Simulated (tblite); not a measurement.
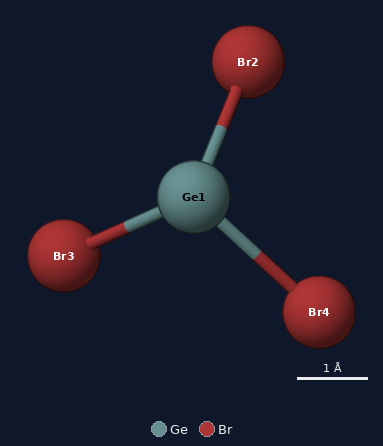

Figure 1. The structure as given in the input (ball-and-stick view, seen at a tilt; atoms are numbered from 1 in the order of the input). Sticks mark near contacts. Bond lengths as drawn: Br–Ge 2.51 Å.

Geometry relaxation, with input and output: GeBr3 (charge −2) (part 1 of 2)

System: GeBr3, charge −2, multiplicity 2.
Method: IPEA1-xTB, R-SCC, GBSA solvent acetonitrile (tblite 0.8.0).

The run did not end well. The geometry comes from this level: GFN2-xTB.

Input (script.py):
```python
"""IPEA1-xTB geometry optimisation with ASE"""
import json
import numpy as np
from ase.io.zmatrix import parse_zmatrix
from tblite.ase import TBLite
from ase.units import kcal, mol as mol_
from ase.units import Debye
from ase.optimize import MDMin

molecule = parse_zmatrix("""
Ge
Br 1 2.507932
Br 1 2.512169 2 99.96639
Br 1 2.508902 2 99.47022 3 102.58707
""")
start = molecule.get_positions()

molecule.calc = TBLite(
    method="IPEA1-xTB",
    charge=-2,
    multiplicity=2,
    solvation=("gbsa", "acetonitrile"),
    verbosity=0,
)
opt = MDMin(molecule, trajectory="opt.traj", logfile="-")
done = opt.run(fmax=0.005, steps=200)
print("converged:", done, "after", opt.nsteps, "steps")
print(f"Potential energy: {molecule.get_potential_energy() / (kcal / mol_):.6f} kcal/mol")
print(f"Dipole: {np.linalg.norm(molecule.get_dipole_moment()) / Debye:.4f} D")
for a, q in zip(molecule, molecule.get_charges()):
    print(f"{a.symbol}{a.index + 1} {q:+.4f}")
print("Final positions (angstrom):")
for a in molecule:
    print(f"{a.symbol:<2} {a.x:12.6f} {a.y:12.6f} {a.z:12.6f}")
print(f"largest displacement {np.linalg.norm(molecule.positions - start, axis=1).max():.4f} angstrom")
json.dump(dict(energy=molecule.get_potential_energy(), forces=molecule.get_forces().tolist(), dipole=molecule.get_dipole_moment().tolist(), charges=molecule.get_charges().tolist(),
               symbols=molecule.get_chemical_symbols(), start=start.tolist(), final=molecule.positions.tolist(), success=bool(done)), open("results.json", "w"))
```

Command:
```bash
python script.py
```

Output:
```
Step     Time          Energy          fmax
MDMin:    0 17:45:44    -3569.010439      970.436727
MDMin:    1 17:45:44    -4132.979047     1369.455806
MDMin:    2 17:45:44    -5121.777245     1979.187189
MDMin:    3 17:45:44    -7162.961092     3968.282009
MDMin:    4 17:45:44   -10670.646889     7147.203499
MDMin:    5 17:45:44   -15588.988656     8703.632594
MDMin:    6 17:45:44   -19908.228100     5730.436138
MDMin:    7 17:45:44   -22539.931355     5722.480246
MDMin:    8 17:45:44   -30146.777153    22802.532398
MDMin:    9 17:45:44   -15739.610468    61315.852510
MDMin:   10 17:45:44   -29167.845781    22671.473928
MDMin:   11 17:45:44   -16394.100209    63062.845596
MDMin:   12 17:45:44   -29283.978809    22858.709219
MDMin:   13 17:45:44   -16270.994411    63142.713466
MDMin:   14 17:45:44   -29341.133238    22867.183834
MDMin:   15 17:45:44   -16075.248356    63001.433542
MDMin:   16 17:45:44   -29384.373353    22854.830237
MDMin:   17 17:45:44   -15905.702238    62861.127269
MDMin:   18 17:45:44   -29419.557514    22839.800555
MDMin:   19 17:45:44   -15766.320431    62742.825793
MDMin:   20 17:45:44   -29448.526277    22824.982559
MDMin:   21 17:45:44   -15652.054905    62644.473635
MDMin:   22 17:45:44   -29472.336153    22810.980903
MDMin:   23 17:45:44   -15558.045266    62562.174575
MDMin:   24 17:45:44   -29491.816774    22798.420046
MDMin:   25 17:45:44   -15481.076730    62493.948177
MDMin:   26 17:45:44   -29507.677450    22787.366002
MDMin:   27 17:45:44   -15418.127470    62437.380395
MDMin:   28 17:45:44   -29520.526899    22777.851617
MDMin:   29 17:45:44   -15366.825848    62390.716126
MDMin:   30 17:45:44   -29530.893460    22769.741916
MDMin:   31 17:45:44   -15325.086613    62352.272881
MDMin:   32 17:45:44   -29539.228128    22762.911971
MDMin:   33 17:45:44   -15291.206147    62320.713824
MDMin:   34 17:45:44   -29545.914591    22757.196900
MDMin:   35 17:45:44   -15263.736940    62294.855720
MDMin:   36 17:45:44   -29551.270127    22752.442582
MDMin:   37 17:45:44   -15241.490248    62273.701876
MDMin:   38 17:45:44   -29555.556037    22748.512775
MDMin:   39 17:45:45   -15223.501798    62256.450522
MDMin:   40 17:45:45   -29558.985135    22745.257902
MDMin:   41 17:45:45   -15208.924367    62242.324742
MDMin:   42 17:45:45   -29561.730175    22742.578032
MDMin:   43 17:45:45   -15197.127417    62230.797888
MDMin:   44 17:45:45   -29563.928655    22740.372716
MDMin:   45 17:45:45   -15187.575034    62221.401963
MDMin:   46 17:45:45   -29565.691700    22738.559935
MDMin:   47 17:45:45   -15179.833834    62213.739234
MDMin:   48 17:45:45   -29567.107634    22737.055158
MDMin:   49 17:45:45   -15173.542109    62207.465865
MDMin:   50 17:45:45   -29568.246854    22735.836773
MDMin:   51 17:45:45   -15168.447627    62202.369849
MDMin:   52 17:45:45   -29569.164575    22734.835814
MDMin:   53 17:45:45   -15164.305973    62198.204967
MDMin:   54 17:45:45   -29569.904823    22734.014803
MDMin:   55 17:45:45   -15160.938290    62194.806460
MDMin:   56 17:45:45   -29570.502860    22733.341208
MDMin:   57 17:45:45   -15158.197132    62192.028978
MDMin:   58 17:45:45   -29570.986483    22732.788329
MDMin:   59 17:45:45   -15155.964456    62189.744611
MDMin:   60 17:45:45   -29571.378467    22732.334833
MDMin:   61 17:45:45   -15154.143904    62187.887610
MDMin:   62 17:45:45   -29571.696492    22731.962214
MDMin:   63 17:45:45   -15152.657693    62186.364071
MDMin:   64 17:45:45   -29571.954952    22731.656441
MDMin:   65 17:45:45   -15151.443765    62185.116832
MDMin:   66 17:45:45   -29572.165213    22731.405243
MDMin:   67 17:45:45   -15150.451311    62184.094734
MDMin:   68 17:45:45   -29572.336455    22731.198730
MDMin:   69 17:45:45   -15149.639205    62183.256428
MDMin:   70 17:45:45   -29572.476069    22731.028817
MDMin:   71 17:45:45   -15148.974072    62182.568269
MDMin:   72 17:45:45   -29572.590013    22730.435616
MDMin:   73 17:45:45   -15147.706382    62180.721067
MDMin:   74 17:45:45   -29572.694095    22730.358359
MDMin:   75 17:45:45   -15147.288297    62180.395414
MDMin:   76 17:45:45   -29572.788214    22730.334380
MDMin:   77 17:45:45   -15146.984091    62180.177470
MDMin:   78 17:45:45   -29572.860786    22730.316744
MDMin:   79 17:45:45   -15146.750447    62180.009897
MDMin:   80 17:45:45   -29572.916447    22730.303240
MDMin:   81 17:45:45   -15146.570815    62179.880951
MDMin:   82 17:45:45   -29572.959174    22730.292928
MDMin:   83 17:45:45   -15146.432647    62179.724798
MDMin:   84 17:45:45   -29572.979961    22730.337800
MDMin:   85 17:45:45   -15146.443590    62179.885021
MDMin:   86 17:45:45   -29573.009426    22730.286269
MDMin:   87 17:45:45   -15146.277864    62179.662093
MDMin:   88 17:45:45   -29573.026906    22730.286647
MDMin:   89 17:45:45   -15146.227949    62179.590427
MDMin:   90 17:45:45   -29573.031090    22730.331941
MDMin:   91 17:45:45   -15146.286840    62179.782881
MDMin:   92 17:45:45   -29573.048701    22730.277639
MDMin:   93 17:45:45   -15146.150593    62179.589667
MDMin:   94 17:45:45   -29573.061013    22730.262269
MDMin:   95 17:45:45   -15146.090793    62179.530903
MDMin:   96 17:45:45   -29573.071859    22730.258830
MDMin:   97 17:45:45   -15146.054279    62179.503753
MDMin:   98 17:45:45   -29573.080323    22730.257296
MDMin:   99 17:45:45   -15146.027586    62179.486871
MDMin:  100 17:45:45   -29573.087134    22730.258149
MDMin:  101 17:45:45   -15146.009397    62179.474975
MDMin:  102 17:45:45   -29573.091684    22730.267563
MDMin:  103 17:45:45   -15146.011190    62179.466997
MDMin:  104 17:45:45   -29573.089252    22730.291854
MDMin:  105 17:45:45   -15146.056172    62179.548998
MDMin:  106 17:45:45   -29573.088963    22730.260892
MDMin:  107 17:45:45   -15146.007601    62179.469757
MDMin:  108 17:45:45   -29573.091188    22730.274940
MDMin:  109 17:45:45   -15146.023436    62179.454410
MDMin:  110 17:45:45   -29573.081713    22730.315244
MDMin:  111 17:45:45   -15146.113708    62179.641609
MDMin:  112 17:45:45   -29573.086028    22730.266480
MDMin:  113 17:45:45   -15146.024298    62179.503998
MDMin:  114 17:45:45   -29573.091886    22730.276838
MDMin:  115 17:45:45   -15146.024205    62179.502015
MDMin:  116 17:45:45   -29573.091441    22730.259298
MDMin:  117 17:45:45   -15145.997507    62179.457338
MDMin:  118 17:45:45   -29573.092445    22730.270592
MDMin:  119 17:45:45   -15146.012547    62179.451993
MDMin:  120 17:45:45   -29573.085415    22730.298040
MDMin:  121 17:45:45   -15146.075706    62179.585169
MDMin:  122 17:45:45   -29573.088898    22730.264540
MDMin:  123 17:45:45   -15146.012895    62179.489204
MDMin:  124 17:45:45   -29573.093180    22730.270355
MDMin:  125 17:45:45   -15146.010077    62179.465954
MDMin:  126 17:45:45   -29573.089344    22730.302307
MDMin:  127 17:45:45   -15146.071458    62179.589076
MDMin:  128 17:45:45   -29573.091386    22730.264266
MDMin:  129 17:45:45   -15146.005423    62179.485800
MDMin:  130 17:45:45   -29573.095377    22730.275939
MDMin:  131 17:45:45   -15146.012713    62179.462830
MDMin:  132 17:45:45   -29573.087644    22730.319541
MDMin:  133 17:45:45   -15146.103467    62179.649670
MDMin:  134 17:45:45   -29573.091703    22730.267081
MDMin:  135 17:45:45   -15146.008970    62179.503593
MDMin:  136 17:45:45   -29573.097763    22730.280624
MDMin:  137 17:45:45   -15146.013425    62179.512709
MDMin:  138 17:45:45   -29573.097897    22730.260747
MDMin:  139 17:45:45   -15145.981445    62179.460476
MDMin:  140 17:45:45   -29573.099369    22730.271684
MDMin:  141 17:45:45   -15145.994629    62179.450725
MDMin:  142 17:45:46   -29573.092134    22730.300676
MDMin:  143 17:45:46   -15146.060827    62179.589489
MDMin:  144 17:45:46   -29573.095613    22730.265361
MDMin:  145 17:45:46   -15145.995161    62179.488944
MDMin:  146 17:45:46   -29573.100043    22730.272186
MDMin:  147 17:45:46   -15145.993541    62179.464808
MDMin:  148 17:45:46   -29573.095550    22730.306631
MDMin:  149 17:45:46   -15146.060718    62179.600130
MDMin:  150 17:45:46   -29573.097912    22730.265531
MDMin:  151 17:45:46   -15145.988950    62179.488149
MDMin:  152 17:45:46   -29573.102302    22730.277738
MDMin:  153 17:45:46   -15145.995970    62179.504503
MDMin:  154 17:45:46   -29573.102971    22730.260995
MDMin:  155 17:45:46   -15145.967495    62179.458696
MDMin:  156 17:45:46   -29573.104438    22730.269276
MDMin:  157 17:45:46   -15145.976482    62179.449562
MDMin:  158 17:45:46   -29573.098975    22730.290863
MDMin:  159 17:45:46   -15146.025975    62179.552076
MDMin:  160 17:45:46   -29573.101304    22730.264573
MDMin:  161 17:45:46   -15145.977817    62179.478096
MDMin:  162 17:45:46   -29573.104513    22730.269406
MDMin:  163 17:45:46   -15145.976466    62179.460491
MDMin:  164 17:45:46   -29573.101301    22730.296476
MDMin:  165 17:45:46   -15146.028370    62179.565967
MDMin:  166 17:45:46   -29573.103313    22730.264230
MDMin:  167 17:45:46   -15145.971621    62179.477386
MDMin:  168 17:45:46   -29573.106785    22730.274286
MDMin:  169 17:45:46   -15145.977807    62179.457565
MDMin:  170 17:45:46   -29573.100152    22730.309585
MDMin:  171 17:45:46   -15146.052317    62179.610060
MDMin:  172 17:45:46   -29573.103287    22730.267049
MDMin:  173 17:45:46   -15145.976139    62179.492238
MDMin:  174 17:45:46   -29573.108167    22730.277456
MDMin:  175 17:45:46   -15145.978934    62179.498755
MDMin:  176 17:45:46   -29573.108403    22730.261016
MDMin:  177 17:45:46   -15145.952140    62179.454955
MDMin:  178 17:45:46   -29573.109636    22730.270678
MDMin:  179 17:45:46   -15145.963982    62179.448065
MDMin:  180 17:45:46   -29573.103533    22730.293476
MDMin:  181 17:45:46   -15146.017192    62179.559139
MDMin:  182 17:45:46   -29573.106223    22730.265598
MDMin:  183 17:45:46   -15145.965517    62179.480088
MDMin:  184 17:45:46   -29573.109734    22730.270074
MDMin:  185 17:45:46   -15145.962753    62179.461005
MDMin:  186 17:45:46   -29573.106762    22730.298061
MDMin:  187 17:45:46   -15146.015444    62179.567675
MDMin:  188 17:45:46   -29573.108719    22730.264793
MDMin:  189 17:45:46   -15145.957223    62179.476632
MDMin:  190 17:45:46   -29573.112245    22730.275549
MDMin:  191 17:45:46   -15145.964369    62179.456403
MDMin:  192 17:45:46   -29573.105150    22730.312396
MDMin:  193 17:45:46   -15146.042626    62179.616787
MDMin:  194 17:45:46   -29573.108491    22730.267958
MDMin:  195 17:45:46   -15145.962859    62179.493520
MDMin:  196 17:45:46   -29573.113621    22730.278650
MDMin:  197 17:45:46   -15145.965402    62179.499430
MDMin:  198 17:45:46   -29573.113827    22730.261557
MDMin:  199 17:45:46   -15145.937656    62179.454022
MDMin:  200 17:45:46   -29573.115091    22730.271738
converged: False after 200 steps
Potential energy: -681972.240426 kcal/mol
Dipole: 31.0482 D
Ge1 -31.8789
Br2 +12.5989
Br3 +4.6810
Br4 +12.5990
Final positions (angstrom):
Ge     0.418177     0.478005    -0.606292
Br     1.161481     0.239280    -0.289701
Br     0.039735     1.180412    -0.302068
Br     0.040954     0.037266    -1.217170
largest displacement 1.4108 angstrom
```

Trajectory as extended XYZ (Å, eV, eV/Å), 104 of the 201 frames kept, from step=0 to step=200:
```
4
Properties=species:S:1:pos:R:3:forces:R:3 step=0 energy=-3569.01044
Ge    0.0000    0.0000    0.0000  459.2943 532.2815 -668.9339
Br    2.5079    0.0000    0.0000  -645.7113 -15.4601  19.8710
Br   -0.4348    2.4743    0.0000   95.9440 -637.6969  19.2767
Br   -0.4128   -0.5393   -2.4152   90.4730 120.8755 629.7862
4
Properties=species:S:1:pos:R:3:forces:R:3 step=2 energy=-5121.77725
Ge    0.1905    0.2182   -0.2758  970.6976 1054.4455 -1364.9442
Br    2.2202    0.0005   -0.0004  -1886.7509 149.9815 -186.4428
Br   -0.3851    2.1931   -0.0006  462.5574 -1782.3999 -182.8441
Br   -0.3653   -0.4768   -2.1385  453.4959 577.9728 1734.2311
4
Properties=species:S:1:pos:R:3:forces:R:3 step=4 energy=-10670.64689
Ge    0.3679    0.3980   -0.5109  1919.1699 1535.3956 -2259.0982
Br    1.8349    0.0443   -0.0552  -6775.1115 1423.2671 -1776.1456
Br   -0.2804    1.8394   -0.0522  2415.8847 -5954.3123 -1627.8269
Br   -0.2620   -0.3467   -1.7970  2440.0569 2995.6496 5663.0708
4
Properties=species:S:1:pos:R:3:forces:R:3 step=6 energy=-19908.22810
Ge    0.4427    0.4624   -0.6115  -867.5385   4.8922 203.6702
Br    1.4663    0.1323   -0.1642  -4314.9992 1554.6186 -1977.3100
Br   -0.1342    1.5056   -0.1566  2621.4474 -4615.8116 -2158.7485
Br   -0.1144   -0.1653   -1.4829  2561.0903 3056.3008 3932.3883
4
Properties=species:S:1:pos:R:3 step=8 energy=-30146.77715
Ge    0.4427    0.4909   -0.6300
Br    1.1324    0.2294   -0.3007
Br    0.0299    1.1837   -0.2894
Br    0.0554    0.0310   -1.1952
4
Properties=species:S:1:pos:R:3 step=10 energy=-29167.84578
Ge    0.4082    0.4701   -0.5939
Br    1.1642    0.2383   -0.2975
Br    0.0394    1.1942   -0.2993
Br    0.0486    0.0323   -1.2245
4
Properties=species:S:1:pos:R:3 step=12 energy=-29283.97881
Ge    0.4170    0.4851   -0.6119
Br    1.1603    0.2344   -0.2908
Br    0.0380    1.1873   -0.2945
Br    0.0451    0.0282   -1.2180
4
Properties=species:S:1:pos:R:3 step=14 energy=-29341.13324
Ge    0.4128    0.4789   -0.6049
Br    1.1620    0.2372   -0.2925
Br    0.0399    1.1874   -0.2977
Br    0.0456    0.0314   -1.2201
4
Properties=species:S:1:pos:R:3 step=16 energy=-29384.37335
Ge    0.4155    0.4806   -0.6078
Br    1.1613    0.2372   -0.2909
Br    0.0396    1.1853   -0.2977
Br    0.0439    0.0318   -1.2189
4
Properties=species:S:1:pos:R:3 step=17 energy=-15905.70224
Ge    0.4221    0.4720   -0.6075
Br    0.9851    0.2951   -0.3658
Br    0.1223    1.0308   -0.3659
Br    0.1308    0.1371   -1.0761
4
Properties=species:S:1:pos:R:3 step=19 energy=-15766.32043
Ge    0.4223    0.4726   -0.6082
Br    0.9850    0.2953   -0.3653
Br    0.1226    1.0292   -0.3664
Br    0.1304    0.1378   -1.0754
4
Properties=species:S:1:pos:R:3 step=21 energy=-15652.05491
Ge    0.4219    0.4725   -0.6079
Br    0.9850    0.2956   -0.3652
Br    0.1231    1.0282   -0.3671
Br    0.1303    0.1386   -1.0750
4
Properties=species:S:1:pos:R:3 step=23 energy=-15558.04527
Ge    0.4219    0.4727   -0.6081
Br    0.9850    0.2958   -0.3650
Br    0.1233    1.0273   -0.3676
Br    0.1302    0.1392   -1.0745
4
Properties=species:S:1:pos:R:3 step=25 energy=-15481.07673
Ge    0.4217    0.4727   -0.6081
Br    0.9850    0.2959   -0.3649
Br    0.1235    1.0267   -0.3680
Br    0.1301    0.1397   -1.0742
4
Properties=species:S:1:pos:R:3 step=27 energy=-15418.12747
Ge    0.4216    0.4727   -0.6082
Br    0.9850    0.2960   -0.3648
Br    0.1236    1.0261   -0.3684
Br    0.1301    0.1401   -1.0738
4
Properties=species:S:1:pos:R:3 step=29 energy=-15366.82585
Ge    0.4215    0.4727   -0.6082
Br    0.9850    0.2961   -0.3648
Br    0.1237    1.0257   -0.3686
Br    0.1301    0.1404   -1.0736
4
Properties=species:S:1:pos:R:3 step=31 energy=-15325.08661
Ge    0.4214    0.4727   -0.6083
Br    0.9850    0.2961   -0.3648
Br    0.1238    1.0254   -0.3688
Br    0.1301    0.1407   -1.0733
4
Properties=species:S:1:pos:R:3 step=33 energy=-15291.20615
Ge    0.4213    0.4728   -0.6083
Br    0.9850    0.2961   -0.3647
Br    0.1238    1.0252   -0.3690
Br    0.1302    0.1409   -1.0732
4
Properties=species:S:1:pos:R:3 step=35 energy=-15263.73694
Ge    0.4213    0.4728   -0.6084
Br    0.9850    0.2961   -0.3647
Br    0.1239    1.0250   -0.3691
Br    0.1302    0.1411   -1.0730
4
Properties=species:S:1:pos:R:3 step=37 energy=-15241.49025
Ge    0.4212    0.4728   -0.6084
Br    0.9850    0.2961   -0.3647
Br    0.1239    1.0248   -0.3693
Br    0.1302    0.1413   -1.0728
4
Properties=species:S:1:pos:R:3 step=39 energy=-15223.50180
Ge    0.4212    0.4728   -0.6084
Br    0.9850    0.2961   -0.3647
Br    0.1239    1.0247   -0.3693
Br    0.1302    0.1414   -1.0727
4
Properties=species:S:1:pos:R:3 step=41 energy=-15208.92437
Ge    0.4212    0.4728   -0.6085
Br    0.9850    0.2961   -0.3648
Br    0.1239    1.0246   -0.3694
Br    0.1303    0.1415   -1.0726
4
Properties=species:S:1:pos:R:3 step=43 energy=-15197.12742
Ge    0.4211    0.4728   -0.6085
Br    0.9850    0.2961   -0.3648
Br    0.1239    1.0245   -0.3695
Br    0.1303    0.1416   -1.0725
4
Properties=species:S:1:pos:R:3 step=45 energy=-15187.57503
Ge    0.4211    0.4728   -0.6085
Br    0.9850    0.2961   -0.3648
Br    0.1239    1.0245   -0.3695
Br    0.1303    0.1417   -1.0725
4
Properties=species:S:1:pos:R:3 step=47 energy=-15179.83383
Ge    0.4211    0.4728   -0.6085
Br    0.9850    0.2961   -0.3648
Br    0.1239    1.0244   -0.3695
Br    0.1303    0.1417   -1.0724
4
Properties=species:S:1:pos:R:3 step=49 energy=-15173.54211
Ge    0.4211    0.4728   -0.6085
Br    0.9850    0.2961   -0.3648
Br    0.1239    1.0244   -0.3696
Br    0.1303    0.1418   -1.0724
4
Properties=species:S:1:pos:R:3 step=50 energy=-29568.24685
Ge    0.4181    0.4780   -0.6064
Br    1.1615    0.2394   -0.2897
Br    0.0398    1.1805   -0.3019
Br    0.0410    0.0371   -1.2173
4
Properties=species:S:1:pos:R:3 step=52 energy=-29569.16457
Ge    0.4181    0.4780   -0.6064
Br    1.1615    0.2393   -0.2897
Br    0.0398    1.1805   -0.3020
Br    0.0410    0.0372   -1.2173
4
Properties=species:S:1:pos:R:3 step=54 energy=-29569.90482
Ge    0.4181    0.4780   -0.6063
Br    1.1615    0.2393   -0.2897
Br    0.0398    1.1805   -0.3020
Br    0.0410    0.0372   -1.2172
4
Properties=species:S:1:pos:R:3 step=56 energy=-29570.50286
Ge    0.4181    0.4780   -0.6063
Br    1.1615    0.2393   -0.2897
Br    0.0398    1.1805   -0.3020
Br    0.0410    0.0372   -1.2172
4
Properties=species:S:1:pos:R:3 step=58 energy=-29570.98648
Ge    0.4181    0.4780   -0.6063
Br    1.1615    0.2393   -0.2897
Br    0.0398    1.1804   -0.3020
Br    0.0410    0.0372   -1.2172
4
Properties=species:S:1:pos:R:3 step=60 energy=-29571.37847
Ge    0.4181    0.4780   -0.6063
Br    1.1615    0.2393   -0.2897
Br    0.0398    1.1804   -0.3020
Br    0.0410    0.0372   -1.2172
4
Properties=species:S:1:pos:R:3 step=62 energy=-29571.69649
Ge    0.4182    0.4780   -0.6063
Br    1.1615    0.2393   -0.2897
Br    0.0398    1.1804   -0.3020
Br    0.0410    0.0372   -1.2172
4
Properties=species:S:1:pos:R:3 step=64 energy=-29571.95495
Ge    0.4182    0.4780   -0.6063
Br    1.1615    0.2393   -0.2897
Br    0.0398    1.1804   -0.3020
Br    0.0410    0.0372   -1.2172
```

Timing: the tblite run behind this (4 atoms in its input) lasted 3.3 s of wall time on one thread of Intel Xeon Platinum 8259CL (Skylake/Cascade Lake). The host was shared, so the time is rough.
